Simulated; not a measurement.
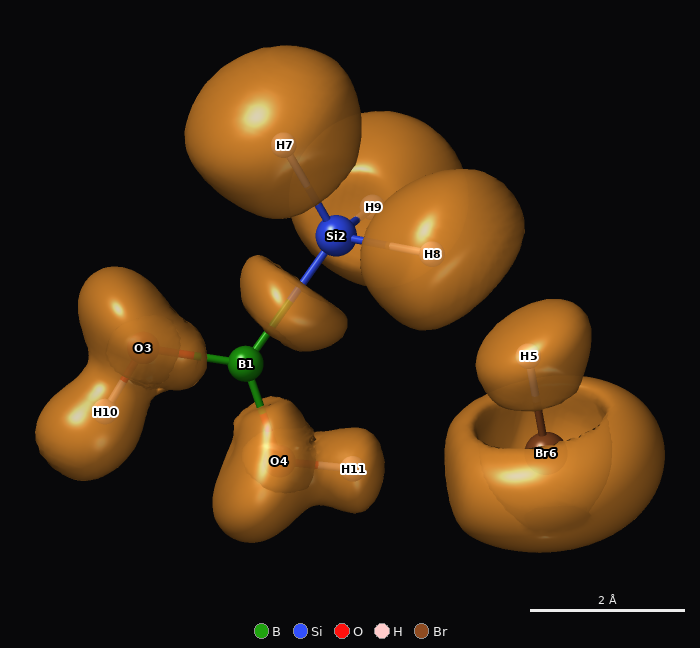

Figure 1: BH5O2Si···HBr. Isosurface of the ELF at 0.75 (orange), seen across its widest extent. Only the valence region is drawn (cores and ρ < 0.01 e/Å³ removed).

Theory: RKS B3LYP-D4/def2-SVP.

The calculation's input:

```
crystal:
  periodic: [false, false, false]
  atoms:
    - { symbol: B, position_ang: [-0.515459, 0.495619, -0.600598] }
    - { symbol: Si, position_ang: [1.333097, -0.099414, -0.216378] }
    - { symbol: O, position_ang: [-1.145528, -0.058169, -1.670834] }
    - { symbol: O, position_ang: [-1.171475, 1.481629, 0.084591] }
    - { symbol: H, position_ang: [0.077361, -1.523772, 1.741628] }
    - { symbol: Br, position_ang: [-1.394462, -1.635371, 1.825782] }
    - { symbol: H, position_ang: [2.364802, 0.745772, -0.897916] }
    - { symbol: H, position_ang: [1.626169, 0.011503, 1.255053] }
    - { symbol: H, position_ang: [1.576678, -1.519464, -0.605015] }
    - { symbol: H, position_ang: [-2.045136, 0.287323, -1.776725] }
    - { symbol: H, position_ang: [-0.706145, 1.814343, 0.860312] }
basis:
  gaussian: { orbitals: def2-SVP }
hamiltonian:
  xc: b3lyp
  dispersion: d4
relax:
  f_tol: 0.03
  max_steps: 50
output:
  orbitals: {}
```

Run with:

```sh
dft run input.yaml --threads 4 --pin off --max-ram 5120MiB --backend cpu --events-out ev --progress --plain --runs-dir out
```

The fields are those of the run's last geometry, not of the input's.

What do the ELF domains correspond to?

Answer. The surface consists of one region between bonded B–Si atoms (shared pairs), four regions around hydrogen nuclei, one ring or bowl of non-bonding electrons around Br and two joined regions spread over several atoms (H, O), in which their bonds and any lone pairs are merged.

Values along some short contacts:
H5···H8 (1.98 Å): the ELF dips to about 0.10 between them. B–O (1.36 Å): the ELF peaks at about 0.90 between the atoms (a short, strongly polar bond).

Run time: the B3LYP-D4/def2-SVP relaxation behind this (11 atoms in its input) took 97 s (wall time) on 4 threads of Arm Neoverse N1, with a peak memory of 0.33 GiB. The host was shared, and the program was a development build.
